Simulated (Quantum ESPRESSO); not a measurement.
# Electron bands of black arsenene, 1 layer

Black arsenene, 1 layer, with a = 4.756 Å and b = 3.692 Å in the plane. These bands were calculated in Quantum ESPRESSO with the PBE functional. Dots are the computed points. Zero is the top of the valence band.

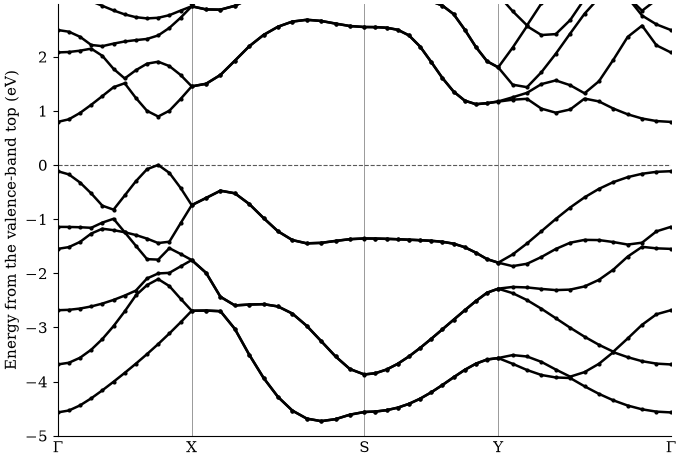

On the lines shown, the highest filled state is between X and Γ (about 25 % of the way from X), the lowest empty one at Γ. That makes an indirect gap of 0.79 eV. Vertical transitions start at 0.89 eV, between X and Γ (about 25 % of the way from X). The top valence bands (6 of them) reach down to −4.7 eV. Gaps from PBE tend to fall short of measured ones, often by a third or more. The run leaves out spin–orbit coupling, which splits some of these bands by up to a few tenths of an eV.

| point | highest filled (eV) | lowest empty (eV) | difference (eV) |
| --- | --- | --- | --- |
| Γ | −0.12 | 0.79 | 0.91 |
| X | −0.74 | 1.45 | 2.19 |
| S | −1.36 | 2.55 | 3.90 |
| Y | −1.80 | 1.17 | 2.97 |

Wall times in the study that this comes from, which may hold more runs than are used here (Quantum ESPRESSO's pw.x, PBE, As, 4 atoms, cutoff 40 Ry), all on 4 MPI ranks of Intel Xeon Platinum 8259CL at 2.50GHz (Skylake/Cascade Lake), shared host:

| run | k-mesh | wall time |
| --- | --- | --- |
| SCF | 8×8×1 | 40 s |
| bands at fixed density | – | 52 s |

Each time is that of one step. Some steps read the files of earlier runs, which need not all be listed here.

[This study's Quantum ESPRESSO runs used version 7.5.]
